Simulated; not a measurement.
**Ho2C3: one candidate of a structure search**

The task: take a trial cell of Ho2C3 to zero force and stress.

Program: an electronic-structure code. Level of theory: DFT PBE, scalar-relativistic, plane waves, PAW; 4f electrons in the core of a trivalent norm-conserving potential. These are calculated values, not measurements.

3 further runs of the same task are left out: 2 that didn't finish, 1 set aside as unsound or not needed.

**1. The starting structure**

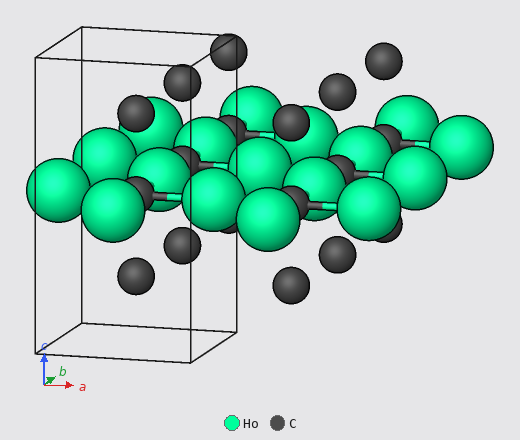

Start, viewed slightly off an axis; holmium green, carbon dark grey. 2×3×1 cells are drawn. Atoms on the faces are drawn again on the opposite ones.

Structure file:

```
CELL_PARAMETERS angstrom
3.57909 0.00000 0.00000
0.00000 3.57909 0.00000
0.00000 0.00000 6.67995
ATOMIC_POSITIONS crystal
Ho 0.00000 0.50000 0.50000
Ho 0.50000 0.00000 0.50000
C 0.50000 0.50000 0.22529
C 0.50000 0.50000 0.77471
C 0.50000 0.50000 0.50000
```

Recipe of the guess: random cell by space group and Wyckoff sites (P4/mmm, No. 123). The dimensions are guesses.

**2. Probe: one point on a coarse mesh**

input.yaml

```yaml
crystal:
  lattice:
    - [3.57908785, 0.0, 0.0]
    - [0.0, 3.57908785, 0.0]
    - [0.0, 0.0, 6.67994908]
  atoms:
    - { symbol: Ho, position: [0.0, 0.5, 0.5] }
    - { symbol: Ho, position: [0.5, 0.0, 0.5] }
    - { symbol: C, position: [0.5, 0.5, 0.22528871] }
    - { symbol: C, position: [0.5, 0.5, 0.77471129] }
    - { symbol: C, position: [0.5, 0.5, 0.5] }
basis:
  ecutwfc: 690
kpoints:
  mp_grid: { grid: [6, 6, 4] }
hamiltonian:
  xc: pbe
  pseudopotentials:
    kind: paw
    paw: { Ho: "pseudopotentials/pbe/nc/lanthanide_3plus/Ho.nc.paw" }
scf:
  occupations: { method: gaussian, width: 0.1 }
  lower_state_search: "off"
output:
  forces: true
  stress: true
  eigenvalues: true
```

Command:

```sh
dft run input.yaml --threads 1 --pin off --max-ram 2560MiB --backend cpu --events-out ev --progress --plain --runs-dir out
```

What it wrote (excerpt; [...] marks lines left out):

```text
Warning: RAYON_NUM_THREADS=1 ignored (pool sized by the plan → 1); use --threads N
Ho: read from a norm-conserving record beside PAW files; such a site has no one-centre terms, and under a hybrid no exact exchange with its core (scaled_semilocal), whatever hamiltonian.pseudopotentials.frozen_core_exchange says
[...]
Pseudopotentials: kind: paw
Pseudopotential: Ho, nc, valence charge 11, recommended cutoff 680.284656 eV (normal), <dir>
Pseudopotential: C, paw, valence charge 4, recommended cutoff 420 eV (normal), C.paw
Functional definition: PBE
[...]
Crystal: 5 atoms, lattice volume = 85.569 Å³
Basis set: ecut = 690 eV, 3517 PW (Γ), exchange–correlation on 64×64×120 points (8 copies of the dense FFT grid, shifted against one another)
[...]
SCF converged after 9 iterations
Free energy (F): -3131.990016 eV
[...]
E sigma→0 (E₀):  -3131.981583 eV
Entropy (-TS):   -0.016866 eV (-3.373 meV/atom)
Fermi energy:    7.400294 eV
[...]
--- Forces (eV/Å), atoms counted from 1 ---
  atom   1  Ho     0.00000000    -0.00000000     0.00000000
  atom   2  Ho    -0.00000000    -0.00000000     0.00000000
  atom   3  C      0.00000000     0.00000000     3.62130397
  atom   4  C      0.00000000     0.00000000    -3.62130397
  atom   5  C      0.00000000     0.00000000     0.00000000
[...]
--- Stress (GPa, compression-positive) ---
      103.943895       0.000000       0.000000
        0.000000     103.943895       0.000000
        0.000000       0.000000     -26.404744
  P = ⅓ Tr σ = 60.4943 GPa (604.943 kbar)
--- Band table (eV; the first three rows and the last of 30) ---
[... band rows left out ...]
[...]
```

Wall time 7.5 s (1 thread of Arm Neoverse V2, shared host); peak memory 0.37 GiB.

The probe gives pressure 60.5 GPa, largest force 3.62 eV/Å, gap on this mesh none (metal). A guess like this is first relaxed loosely on the coarse mesh.

(Part 1 of 4 ends here.)
